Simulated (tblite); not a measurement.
Geometry relaxation of C₇H₁₄SSi (part 1 of 3)

C₇H₁₄SSi, computed with GFN2-xTB geometry optimisation, gas phase (tblite 0.8.0).

It belongs to a series of runs on one base structure; here: constitutional isomer.

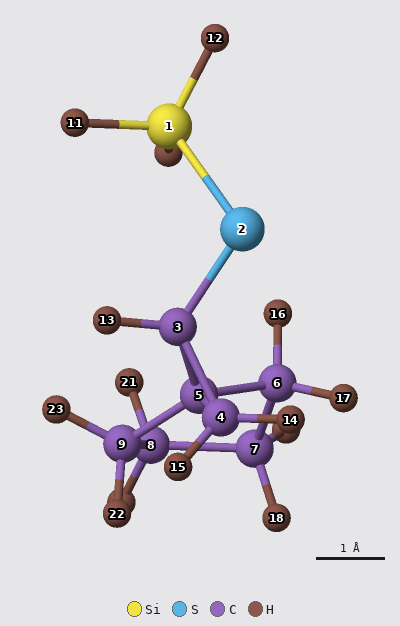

Fig. 1: The input geometry (ball-and-stick view, seen at an oblique angle; atoms are numbered from 1 in the order of the input).

## Input file
```
{"job": {"kind": "relax", "xc": "GFN2-xTB", "basis": "xTB"}, "charge": 0, "multiplicity": 1}
Si     3.258900     1.199700    -0.176800
S      2.080800     0.208600    -1.692100
C      1.094700    -0.898400    -0.774400
C     -0.105100    -1.510500    -1.464200
C     -0.321800    -0.542600    -0.315700
C     -0.984100     0.789500    -0.618200
C     -2.152800     0.840800     0.358300
C     -1.606400     0.123400     1.595100
C     -0.829600    -1.062000     1.004100
H      2.331100     1.940000     0.735100
H      3.993800     0.178400     0.598500
H      4.192200     2.139900    -0.825400
H      1.649800    -1.570600    -0.134000
H     -0.350300    -1.208100    -2.467300
H     -0.290300    -2.563500    -1.275500
H     -0.294700     1.615500    -0.383000
H     -1.320800     0.890000    -1.647100
H     -3.009600     0.281100    -0.048100
H     -2.474500     1.863800     0.583900
H     -2.397600    -0.203100     2.280300
H     -0.935600     0.786900     2.144900
H     -1.508600    -1.906300     0.843600
H     -0.024400    -1.365500     1.688300
```

The first line tells a small driver script what to run in tblite; the rest is the geometry in Å.

Hardware: 1 CPU thread, shared host.

Command:
```bash
OMP_NUM_THREADS=1 python <driver script> task.json out
```

## The program's output
```
step      E/eV     max force
  0    -738.01736    1.652
  1    -738.09467    0.630
  2    -738.11674    0.297
  3    -738.12830    0.252
  4    -738.13250    0.166
  5    -738.13634    0.153
  6    -738.13958    0.145
  7    -738.14305    0.168
  8    -738.14610    0.144
  9    -738.14883    0.141
 10    -738.15104    0.109
 11    -738.15280    0.115
 12    -738.15427    0.106
 13    -738.15556    0.094
 14    -738.15660    0.081
 15    -738.15739    0.075
 16    -738.15802    0.083
 17    -738.15864    0.066
 18    -738.15924    0.067
 19    -738.15972    0.054
 20    -738.16009    0.047
 21    -738.16045    0.049
 22    -738.16094    0.063
 23    -738.16153    0.085
 24    -738.16205    0.070
 25    -738.16240    0.045
 26    -738.16264    0.043
 27    -738.16287    0.039
 28    -738.16310    0.050
 29    -738.16329    0.041
 30    -738.16344    0.028
 31    -738.16356    0.028
 32    -738.16367    0.022
 33    -738.16376    0.024
 34    -738.16384    0.022
 35    -738.16391    0.023
 36    -738.16399    0.024
 37    -738.16408    0.029
 38    -738.16416    0.033
 39    -738.16425    0.024
 40    -738.16433    0.025
 41    -738.16443    0.020
 42    -738.16454    0.034
 43    -738.16465    0.033
 44    -738.16477    0.032
 45    -738.16494    0.038
 46    -738.16514    0.034
 47    -738.16536    0.043
 48    -738.16556    0.032
 49    -738.16576    0.041
 50    -738.16599    0.043
 51    -738.16627    0.053
 52    -738.16659    0.058
 53    -738.16692    0.040
 54    -738.16724    0.054
 55    -738.16752    0.048
 56    -738.16772    0.029
 57    -738.16785    0.029
 58    -738.16796    0.027
 59    -738.16810    0.035
 60    -738.16825    0.043
 61    -738.16836    0.029
 62    -738.16842    0.021
 63    -738.16847    0.017
 64    -738.16853    0.023
 65    -738.16860    0.026
 66    -738.16866    0.018
 67    -738.16871    0.020
 68    -738.16878    0.022
 69    -738.16887    0.030
 70    -738.16898    0.027
 71    -738.16908    0.025
 72    -738.16918    0.026
 73    -738.16929    0.034
 74    -738.16945    0.044
 75    -738.16963    0.036
 76    -738.16978    0.033
 77    -738.16990    0.026
 78    -738.17000    0.027
 79    -738.17011    0.027
 80    -738.17021    0.018
 81    -738.17027    0.018
 82    -738.17031    0.017
 83    -738.17036    0.018
 84    -738.17041    0.018
 85    -738.17047    0.019
 86    -738.17053    0.020
 87    -738.17060    0.024
 88    -738.17069    0.024
 89    -738.17079    0.026
 90    -738.17089    0.031
 91    -738.17099    0.024
 92    -738.17113    0.032
 93    -738.17134    0.038
 94    -738.17156    0.033
 95    -738.17175    0.032
 96    -738.17194    0.034
 97    -738.17216    0.039
 98    -738.17240    0.045
 99    -738.17261    0.033
100    -738.17274    0.028
101    -738.17285    0.027
102    -738.17296    0.025
103    -738.17311    0.023
104    -738.17320    0.029
105    -738.17331    0.025
106    -738.17340    0.018
107    -738.17349    0.016
108    -738.17358    0.017
109    -738.17366    0.020
110    -738.17374    0.019
111    -738.17380    0.018
112    -738.17385    0.015
113    -738.17391    0.014
114    -738.17395    0.014
115    -738.17399    0.011
116    -738.17400    0.010
```

## Trajectory as extended XYZ (Å, eV, eV/Å), 21 of the 117 frames kept, from step=0 to step=116
```
23
Properties=species:S:1:pos:R:3:forces:R:3 step=0 energy=-738.01736
Si    3.2589    1.1997   -0.1768   -0.0900   0.2760   0.4370
S     2.0808    0.2086   -1.6921    0.8780   0.9500  -0.5300
C     1.0947   -0.8984   -0.7744   -1.4910  -0.5280   0.4760
C    -0.1051   -1.5105   -1.4642    0.1060  -0.1340   0.6910
C    -0.3218   -0.5426   -0.3157    0.6260  -0.5170  -1.2010
C    -0.9841    0.7895   -0.6182    0.2580   0.3760   0.3730
C    -2.1528    0.8408    0.3583   -0.3290  -0.0320   0.2230
C    -1.6064    0.1234    1.5951   -0.2900  -0.1120   0.0640
C    -0.8296   -1.0620    1.0041   -0.1090   0.1670   0.6310
H     2.3311    1.9400    0.7351    0.3410  -0.3320  -0.3650
H     3.9938    0.1784    0.5985   -0.2160   0.1760  -0.1990
H     4.1922    2.1399   -0.8254   -0.3730  -0.3640   0.0310
H     1.6498   -1.5706   -0.1340    0.1110   0.0530   0.0790
H    -0.3503   -1.2081   -2.4673    0.0650   0.1600  -0.0370
H    -0.2903   -2.5635   -1.2755    0.0420   0.0970  -0.0590
H    -0.2947    1.6155   -0.3830   -0.0680  -0.1530  -0.2000
H    -1.3208    0.8900   -1.6471    0.1710  -0.0440  -0.0580
H    -3.0096    0.2811   -0.0481    0.2260   0.1730   0.1270
H    -2.4745    1.8638    0.5839    0.0280  -0.2050  -0.0960
H    -2.3976   -0.2031    2.2803    0.1410   0.0820  -0.1350
H    -0.9356    0.7869    2.1449    0.0120  -0.0340  -0.0620
H    -1.5086   -1.9063    0.8436    0.1390   0.0320   0.0730
H    -0.0244   -1.3655    1.6883   -0.1770  -0.0860  -0.2640
23
Properties=species:S:1:pos:R:3:forces:R:3 step=6 energy=-738.13958
Si    3.2521    1.2047   -0.1546   -0.0680   0.0080   0.0480
S     2.1164    0.2536   -1.6981   -0.1120  -0.0120  -0.0910
C     1.0719   -0.8969   -0.7756   -0.0940  -0.0490   0.0820
C    -0.1091   -1.5281   -1.4553    0.0500  -0.0140  -0.0450
C    -0.3265   -0.5547   -0.3353    0.0600   0.0210  -0.0120
C    -0.9767    0.7943   -0.6059    0.0400   0.0100  -0.0190
C    -2.1542    0.8416    0.3675   -0.0120   0.0050   0.0100
C    -1.6158    0.1238    1.6015    0.0070  -0.0010  -0.0070
C    -0.8363   -1.0526    1.0128    0.0030  -0.0220   0.0260
H     2.3396    1.9225    0.7229   -0.0620   0.0120   0.0680
H     3.9743    0.1838    0.5868    0.0110  -0.1040   0.0630
H     4.1569    2.1080   -0.8360   -0.0180  -0.0020  -0.1090
H     1.6554   -1.5442   -0.1303    0.0370   0.1060   0.0060
H    -0.3356   -1.1982   -2.4588    0.0110  -0.0260   0.0190
H    -0.2932   -2.5817   -1.2814    0.0500   0.0880  -0.0370
H    -0.2815    1.6112   -0.3962    0.0480  -0.0440   0.0200
H    -1.2956    0.8892   -1.6420    0.0160   0.0110  -0.0450
H    -3.0004    0.2875   -0.0422    0.0150  -0.0030  -0.0090
H    -2.4792    1.8583    0.5800   -0.0020   0.0240   0.0040
H    -2.4021   -0.1999    2.2832    0.0220   0.0280  -0.0170
H    -0.9369    0.7860    2.1408   -0.0060   0.0020   0.0280
H    -1.4991   -1.9052    0.8568   -0.0470  -0.0310   0.0100
H    -0.0291   -1.3761    1.6692    0.0520  -0.0080   0.0080
23
Properties=species:S:1:pos:R:3:forces:R:3 step=12 energy=-738.15427
Si    3.2283    1.1959   -0.1424   -0.0370  -0.0320  -0.0570
S     2.0857    0.2751   -1.7077   -0.0480   0.0190   0.0930
C     1.0679   -0.8874   -0.7697    0.0230   0.0240  -0.0250
C    -0.1008   -1.5286   -1.4572    0.0400  -0.0150   0.0100
C    -0.3330   -0.5599   -0.3359    0.0770   0.0060  -0.0100
C    -0.9680    0.7949   -0.6075    0.0220  -0.0180   0.0060
C    -2.1461    0.8467    0.3659    0.0080   0.0000  -0.0120
C    -1.6108    0.1263    1.6013    0.0030   0.0060   0.0050
C    -0.8369   -1.0571    1.0161    0.0090   0.0120  -0.0250
H     2.3192    1.9150    0.7459    0.0190  -0.0310   0.0040
H     3.9512    0.1592    0.5947   -0.0780   0.0300  -0.0380
H     4.1173    2.0787   -0.8769   -0.0230  -0.0090   0.0240
H     1.6785   -1.4985   -0.1152   -0.0450  -0.0110  -0.0280
H    -0.3223   -1.1988   -2.4613    0.0190   0.0050   0.0000
H    -0.2771   -2.5813   -1.2944    0.0170  -0.0380   0.0230
H    -0.2539    1.5945   -0.3917   -0.0220  -0.0070   0.0220
H    -1.2742    0.8953   -1.6484   -0.0120   0.0210   0.0250
H    -2.9896    0.2894   -0.0448    0.0040  -0.0010  -0.0160
H    -2.4779    1.8617    0.5791    0.0360   0.0140  -0.0030
H    -2.4009   -0.1896    2.2804   -0.0210  -0.0130  -0.0010
H    -0.9372    0.7862    2.1491    0.0430   0.0090  -0.0060
H    -1.5057   -1.9088    0.8695    0.0040   0.0080   0.0020
H    -0.0184   -1.3819    1.6613   -0.0370   0.0230   0.0060
23
Properties=species:S:1:pos:R:3:forces:R:3 step=17 energy=-738.15864
Si    3.2104    1.1925   -0.1471    0.0090   0.0210   0.0040
S     2.0600    0.2912   -1.7050    0.0140   0.0220  -0.0610
C     1.0708   -0.8852   -0.7686    0.0150   0.0040  -0.0090
C    -0.0906   -1.5327   -1.4576   -0.0440   0.0000   0.0230
C    -0.3276   -0.5622   -0.3368   -0.0570  -0.0190   0.0060
C    -0.9614    0.7926   -0.6068   -0.0090   0.0130   0.0070
C    -2.1403    0.8479    0.3641    0.0080   0.0100  -0.0010
C    -1.6074    0.1288    1.6006   -0.0010  -0.0040  -0.0080
C    -0.8360   -1.0557    1.0142   -0.0050  -0.0100   0.0150
H     2.3163    1.9044    0.7573   -0.0250   0.0200   0.0280
H     3.9221    0.1529    0.5889   -0.0230  -0.0340  -0.0170
H     4.0987    2.0687   -0.8852    0.0110   0.0290   0.0150
H     1.6804   -1.4924   -0.1134    0.0320  -0.0380   0.0040
H    -0.3118   -1.2009   -2.4609    0.0130  -0.0180  -0.0040
H    -0.2627   -2.5858   -1.2923    0.0090  -0.0270   0.0110
H    -0.2483    1.5892   -0.3818    0.0130   0.0180  -0.0010
H    -1.2704    0.9030   -1.6454    0.0190   0.0010   0.0020
H    -2.9834    0.2915   -0.0497    0.0020   0.0180   0.0110
H    -2.4653    1.8653    0.5762    0.0070   0.0040  -0.0120
H    -2.4011   -0.1876    2.2762    0.0140   0.0070   0.0080
H    -0.9287    0.7858    2.1483   -0.0130  -0.0080  -0.0190
H    -1.5066   -1.9061    0.8710    0.0050   0.0010  -0.0140
H    -0.0218   -1.3781    1.6639    0.0070  -0.0090   0.0130
23
Properties=species:S:1:pos:R:3:forces:R:3 step=23 energy=-738.16153
Si    3.1950    1.1990   -0.1496   -0.0150   0.0210   0.0300
S     2.0465    0.3043   -1.7134   -0.0250  -0.0230  -0.0050
C     1.0727   -0.8852   -0.7705   -0.0150  -0.0300  -0.0070
C    -0.0926   -1.5389   -1.4523    0.0730  -0.0220  -0.0370
C    -0.3277   -0.5660   -0.3349    0.0270   0.0010  -0.0100
C    -0.9551    0.7932   -0.6046    0.0120  -0.0100  -0.0040
C    -2.1352    0.8527    0.3628   -0.0090  -0.0080   0.0120
C    -1.6060    0.1293    1.5985    0.0000   0.0110   0.0130
C    -0.8365   -1.0583    1.0161   -0.0050   0.0150  -0.0040
H     2.3071    1.9042    0.7716    0.0070  -0.0010  -0.0260
H     3.8865    0.1348    0.5705    0.0020  -0.0140  -0.0070
H     4.0915    2.0785   -0.8762   -0.0080   0.0100   0.0310
H     1.6915   -1.4955   -0.1229   -0.0120   0.0380  -0.0240
H    -0.3041   -1.2155   -2.4612   -0.0350  -0.0160   0.0270
H    -0.2509   -2.5958   -1.2842   -0.0130   0.0490   0.0110
H    -0.2404    1.5884   -0.3760    0.0120  -0.0150   0.0020
H    -1.2581    0.9086   -1.6440    0.0080  -0.0130  -0.0110
H    -2.9818    0.3021   -0.0497   -0.0100   0.0010  -0.0140
H    -2.4543    1.8726    0.5714    0.0060   0.0010   0.0160
H    -2.3970   -0.1828    2.2788   -0.0090   0.0040  -0.0050
H    -0.9250    0.7854    2.1422    0.0170   0.0080   0.0120
H    -1.5070   -1.9080    0.8682   -0.0010   0.0020   0.0120
H    -0.0240   -1.3800    1.6694   -0.0090  -0.0070  -0.0120
23
Properties=species:S:1:pos:R:3:forces:R:3 step=29 energy=-738.16329
Si    3.1813    1.2018   -0.1477   -0.0070  -0.0110  -0.0060
S     2.0365    0.3127   -1.7204    0.0020   0.0080   0.0130
C     1.0761   -0.8856   -0.7757   -0.0130   0.0060  -0.0020
C    -0.0860   -1.5445   -1.4530   -0.0380   0.0020   0.0160
C    -0.3247   -0.5703   -0.3363    0.0190   0.0140   0.0150
C    -0.9491    0.7903   -0.6048    0.0060  -0.0010  -0.0060
C    -2.1308    0.8551    0.3618    0.0120   0.0040  -0.0060
C    -1.6031    0.1319    1.5985    0.0080  -0.0080  -0.0100
C    -0.8367   -1.0581    1.0157    0.0100  -0.0100   0.0010
H     2.2975    1.9076    0.7753   -0.0110  -0.0070  -0.0090
H     3.8628    0.1191    0.5548    0.0030   0.0090   0.0080
H     4.0832    2.0896   -0.8565   -0.0020   0.0030   0.0140
H     1.7023   -1.4898   -0.1310   -0.0070   0.0130  -0.0090
H    -0.3128   -1.2291   -2.4602   -0.0030   0.0010   0.0010
H    -0.2480   -2.5973   -1.2731    0.0060  -0.0180  -0.0010
H    -0.2307    1.5812   -0.3722   -0.0010  -0.0070  -0.0070
H    -1.2463    0.9067   -1.6458   -0.0080   0.0000  -0.0030
H    -2.9814    0.3110   -0.0526    0.0150  -0.0030   0.0070
H    -2.4443    1.8762    0.5734    0.0080   0.0050  -0.0030
H    -2.3960   -0.1771    2.2786    0.0080   0.0010  -0.0080
H    -0.9190    0.7866    2.1419   -0.0050  -0.0050  -0.0030
H    -1.5090   -1.9066    0.8704   -0.0160   0.0030  -0.0040
H    -0.0267   -1.3844    1.6689    0.0150   0.0010   0.0030
23
Properties=species:S:1:pos:R:3:forces:R:3 step=35 energy=-738.16391
Si    3.1750    1.2006   -0.1462   -0.0030  -0.0050  -0.0070
S     2.0311    0.3177   -1.7230    0.0080   0.0060  -0.0030
C     1.0744   -0.8849   -0.7801    0.0090   0.0080   0.0060
C    -0.0897   -1.5472   -1.4507   -0.0010   0.0020  -0.0030
C    -0.3233   -0.5710   -0.3351   -0.0050  -0.0030  -0.0080
C    -0.9457    0.7892   -0.6064   -0.0020   0.0010   0.0010
C    -2.1255    0.8566    0.3610    0.0010   0.0030   0.0010
C    -1.5991    0.1323    1.5974    0.0010   0.0060   0.0070
C    -0.8344   -1.0591    1.0165   -0.0010   0.0050  -0.0040
H     2.2881    1.9056    0.7731   -0.0200  -0.0070   0.0100
H     3.8565    0.1165    0.5538   -0.0010   0.0060   0.0100
H     4.0791    2.0949   -0.8429    0.0020   0.0010  -0.0020
H     1.7039   -1.4848   -0.1362    0.0090  -0.0180   0.0050
H    -0.3204   -1.2337   -2.4572   -0.0090   0.0010  -0.0150
H    -0.2460   -2.6006   -1.2688   -0.0010  -0.0100   0.0000
H    -0.2255    1.5784   -0.3745    0.0010   0.0030  -0.0140
H    -1.2445    0.9048   -1.6473    0.0010   0.0000   0.0030
H    -2.9764    0.3128   -0.0523    0.0000   0.0020   0.0020
H    -2.4365    1.8784    0.5730    0.0000   0.0030  -0.0040
H    -2.3938   -0.1754    2.2752   -0.0010  -0.0020   0.0090
H    -0.9160    0.7861    2.1417    0.0080   0.0050   0.0080
H    -1.5121   -1.9035    0.8698    0.0130  -0.0040   0.0030
H    -0.0239   -1.3868    1.6691   -0.0080  -0.0020  -0.0040
23
Properties=species:S:1:pos:R:3:forces:R:3 step=41 energy=-738.16443
Si    3.1672    1.2008   -0.1436   -0.0010   0.0070   0.0150
S     2.0293    0.3208   -1.7257    0.0070  -0.0190  -0.0020
C     1.0749   -0.8856   -0.7838    0.0010  -0.0090  -0.0160
C    -0.0918   -1.5491   -1.4517    0.0150   0.0000  -0.0040
C    -0.3217   -0.5716   -0.3362   -0.0150  -0.0100  -0.0060
C    -0.9431    0.7888   -0.6088   -0.0020   0.0010  -0.0020
C    -2.1198    0.8601    0.3622    0.0000  -0.0020   0.0010
C    -1.5942    0.1350    1.5991    0.0030  -0.0010  -0.0050
C    -0.8325   -1.0579    1.0160    0.0030  -0.0010   0.0050
H     2.2686    1.8953    0.7736   -0.0030  -0.0050   0.0000
H     3.8508    0.1200    0.5604   -0.0060   0.0040   0.0000
H     4.0755    2.0993   -0.8309   -0.0150  -0.0040   0.0020
H     1.7063   -1.4878   -0.1426   -0.0060   0.0010  -0.0100
H    -0.3309   -1.2389   -2.4581    0.0150   0.0000   0.0120
H    -0.2442   -2.6035   -1.2669   -0.0040   0.0190  -0.0030
H    -0.2206    1.5782   -0.3855    0.0030   0.0050   0.0090
H    -1.2454    0.9028   -1.6487   -0.0080  -0.0110  -0.0030
H    -2.9714    0.3159   -0.0492   -0.0060   0.0060   0.0030
H    -2.4297    1.8832    0.5704    0.0040  -0.0040   0.0090
H    -2.3894   -0.1734    2.2768    0.0070   0.0090  -0.0020
H    -0.9099    0.7869    2.1451    0.0000  -0.0050  -0.0070
H    -1.5094   -1.9032    0.8705   -0.0060   0.0110  -0.0020
H    -0.0231   -1.3892    1.6675    0.0130   0.0080   0.0060
23
Properties=species:S:1:pos:R:3:forces:R:3 step=46 energy=-738.16514
Si    3.1512    1.2021   -0.1349   -0.0140  -0.0140  -0.0080
S     2.0341    0.3175   -1.7306    0.0070  -0.0090   0.0030
C     1.0768   -0.8890   -0.7935   -0.0120   0.0060   0.0310
C    -0.0916   -1.5516   -1.4552   -0.0240  -0.0020   0.0010
C    -0.3196   -0.5741   -0.3400    0.0240   0.0190   0.0110
C    -0.9400    0.7872   -0.6134   -0.0040  -0.0050   0.0010
C    -2.1114    0.8649    0.3636   -0.0050  -0.0020   0.0030
C    -1.5848    0.1386    1.5990    0.0050   0.0040   0.0070
C    -0.8270   -1.0566    1.0156    0.0020   0.0070  -0.0050
H     2.2355    1.8784    0.7779   -0.0020   0.0130   0.0020
H     3.8379    0.1259    0.5714    0.0030  -0.0130   0.0080
H     4.0605    2.1045   -0.8143   -0.0140   0.0150   0.0030
H     1.7080   -1.4944   -0.1557    0.0040  -0.0020   0.0080
H    -0.3367   -1.2445   -2.4599    0.0080   0.0130  -0.0250
H    -0.2438   -2.6039   -1.2655   -0.0050  -0.0270  -0.0090
H    -0.2145    1.5768   -0.3975   -0.0160  -0.0120  -0.0080
H    -1.2511    0.8945   -1.6516    0.0080   0.0070   0.0010
H    -2.9681    0.3249   -0.0427   -0.0040  -0.0020  -0.0010
H    -2.4172    1.8888    0.5726    0.0130   0.0040   0.0080
H    -2.3795   -0.1648    2.2792   -0.0040  -0.0120  -0.0050
H    -0.8987    0.7867    2.1462    0.0210   0.0200  -0.0140
H    -1.5088   -1.8982    0.8728    0.0120  -0.0060   0.0040
H    -0.0160   -1.3867    1.6665   -0.0060  -0.0020  -0.0140
23
Properties=species:S:1:pos:R:3:forces:R:3 step=52 energy=-738.16659
Si    3.1168    1.1981   -0.1176    0.0070  -0.0080  -0.0090
S     2.0454    0.3005   -1.7379   -0.0020   0.0070   0.0150
C     1.0777   -0.8994   -0.8042    0.0090   0.0080   0.0020
C    -0.0972   -1.5562   -1.4615    0.0280  -0.0070  -0.0060
C    -0.3136   -0.5754   -0.3454   -0.0420  -0.0280  -0.0290
C    -0.9380    0.7828   -0.6226    0.0110   0.0120  -0.0080
C    -2.0973    0.8737    0.3681    0.0110   0.0050  -0.0140
C    -1.5633    0.1480    1.6002    0.0050  -0.0090  -0.0140
C    -0.8155   -1.0514    1.0137    0.0100  -0.0190  -0.0040
H     2.1737    1.8526    0.7841    0.0040   0.0050  -0.0080
H     3.8140    0.1328    0.5975   -0.0090   0.0040  -0.0060
H     4.0179    2.1220   -0.7795   -0.0140   0.0110   0.0110
H     1.7099   -1.5087   -0.1713   -0.0160  -0.0110   0.0300
H    -0.3394   -1.2486   -2.4678   -0.0060   0.0070   0.0140
H    -0.2485   -2.6097   -1.2732   -0.0190   0.0010  -0.0060
H    -0.2104    1.5729   -0.4242    0.0200   0.0270   0.0050
H    -1.2597    0.8820   -1.6582   -0.0070  -0.0010  -0.0020
H    -2.9641    0.3420   -0.0280   -0.0020   0.0080   0.0120
H    -2.3865    1.9018    0.5811   -0.0080  -0.0030  -0.0160
H    -2.3570   -0.1535    2.2824    0.0250   0.0120   0.0240
H    -0.8686    0.7964    2.1376   -0.0160  -0.0110   0.0000
H    -1.4999   -1.8920    0.8788   -0.0050  -0.0030  -0.0030
H    -0.0014   -1.3838    1.6579    0.0180  -0.0070   0.0150
```

Run time: the GFN2-xTB geometry optimisation behind this (23 atoms in its input) took 1.1 s on one thread of Arm Neoverse V1, with a peak memory of 0.18 GiB. The machine was shared, so the time is rough.
